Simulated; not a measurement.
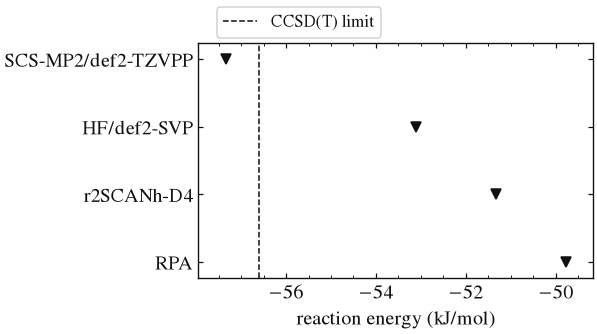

Electronic reaction energy of SnSiH₅Cl ([SiH3][SnH2][Cl]) + CH₄Se (C[SeH]) → CH₅ClSeSn (C[Se][SnH2][Cl]) + SiH₄ ([SiH4]) (SMILES in brackets) at several levels (functionals in def2-TZVPP unless a basis is named), isolated molecules at PBE0-D4 triple-zeta geometries, minima by their frequencies, no zero-point or thermal terms. The line is frozen-core CCSD(T) at the basis limit (MP2 extrapolated from triple and quadruple zeta, plus CCSD(T) less MP2 in a smaller set). RPA holds a correlation term that converges slowly with the basis, so part of the distance to the limit is basis error. The distance of SCS-MP2/def2-TZVPP and HF/def2-SVP to the limit includes basis error. Core potentials past Kr. The limit lies 5.5 kJ/mol from CCSD(T)/def2-TZVPP, so the line itself is uncertain by a part of that.

Which level comes closest to the line (CCSD(T) limit), and which misses most?

Closest SCS-MP2/def2-TZVPP (−57.3 kJ/mol), against −56.6 kJ/mol; farthest RPA (−49.8 kJ/mol).

Give the values.

| level | kJ/mol | less CCSD(T) limit |
| --- | --- | --- |
| SCS-MP2/def2-TZVPP | −57.3 | −0.7 |
| HF/def2-SVP | −53.1 | 3.5 |
| r2SCANh-D4 | −51.3 | 5.3 |
| RPA | −49.8 | 6.8 |
| CCSD(T) limit | −56.6 | 0.0 |

Note: no scalar relativity up to krypton; outer-core shells are correlated without core-valence functions, which makes the correlated values less sure; spin-orbit coupling is left out, and with Sn it can shift these values; one conformer of each flexible molecule.
